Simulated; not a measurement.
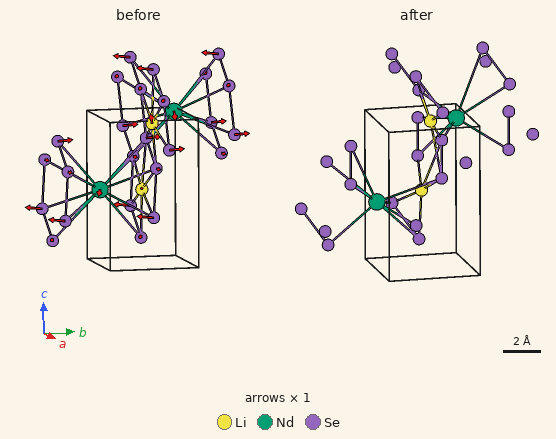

The structure of solid LiNdSe2 (a generated structure, set up in P1) (coarse preliminary run) before (left) and after (right) a relaxation, at one scale. The red arrows give the displacements (the part carried along by the change of the cell is left out), at their true length.

The picture is a ball-and-stick view of the cell of the calculation, seen slightly off an axis.

All numbers below come from an electronic-structure code, DFT PBE, scalar-relativistic, plane waves, PAW; 4f electrons in the core of a trivalent norm-conserving potential.

Input
```yaml
crystal:
  lattice:
    - [-2.4687737742, 4.2296245954, 0.0505708262]
    - [-0.0242983102, 0.0484068552, 5.0397575664]
    - [7.1912897625, 4.1054760662, 0.0051197728]
  atoms:
    - { symbol: Li, position: [0.4927081277, 0.490756411, 0.4972368925] }
    - { symbol: Li, position: [-0.0291949513, 0.4835465376, -0.0197100982] }
    - { symbol: Nd, position: [0.0238856576, -0.0199281824, -0.0267864319] }
    - { symbol: Nd, position: [0.4982923726, 0.0167423892, 0.5059454198] }
    - { symbol: Se, position: [1.0407651976, 0.4819791543, 0.3507312462] }
    - { symbol: Se, position: [0.5501243262, 0.5256129977, 0.8474439159] }
    - { symbol: Se, position: [0.4603774583, 0.4891944485, 0.1700052052] }
    - { symbol: Se, position: [-0.0369581887, 0.5320962441, 0.6751338505] }
basis:
  ecutwfc: 660
kpoints:
  mp_grid: { grid: [4, 4, 4] }
hamiltonian:
  xc: pbe
  pseudopotentials:
    kind: paw
    paw: { Nd: "pseudopotentials/pbe/nc/lanthanide_3plus/Nd.nc.paw" }
scf:
  occupations: { method: gaussian, width: 0.2 }
  lower_state_search: "off"
output:
  forces: true
  stress: true
  eigenvalues: true
relax:
  adjacent_minimum: "off"
  f_tol: 0.025
  max_steps: 60
  cell: { stress_tol: 0.25 }
```

Command:
```bash
dft run input.yaml --threads 1 --pin off --max-ram 2560MiB --backend cpu --events-out ev --progress --plain --runs-dir out
```

Question: Summarise the run.

Answer: The run was cut off at its time limit before the relaxation converged, so the last structure is only a point on the way. The largest move relative to the cell is that of Se5, 1.00 Å roughly along −b. By element the largest moves are Se 1.00 Å, Nd 0.68 Å, Li 0.64 Å. The drawn cell changes as follows: a 4.898 → 4.948 Å (+1.0 %), b 5.040 → 5.179 Å (+2.8 %), c 8.281 → 8.240 Å (−0.5 %), α 89.9° → 86.6°, β 90.5° → 104.1°, γ 88.8° → 88.1°; the volume changes by −0.1 %. Among the contacts that change: Nd4–Se6 3.830 → 5.029 Å, Nd3–Se7 4.081 → 5.197 Å, Nd3–Se7 (another image) 4.094 → 5.136 Å, Nd3–Se5 4.006 → 5.047 Å. Among the angles between lasting bonds that change: Se5–Nd4–Se6 139.1° → 103.5°, Se6–Nd3–Se7 170.3° → 135.7°, Se6–Li2–Se7 172.3° → 144.2°. The space group stays P1 (No. 1). The energy falls by 706 meV per atom in 6 geometry steps. The largest force component goes from 1.2 to 1.8 eV/Å. Pressure: 1.21 GPa at the start and 2.03 GPa at the end. Cost: 9.3 min on 1 thread of Arm Neoverse V2 (shared host), peak memory 0.92 GiB.
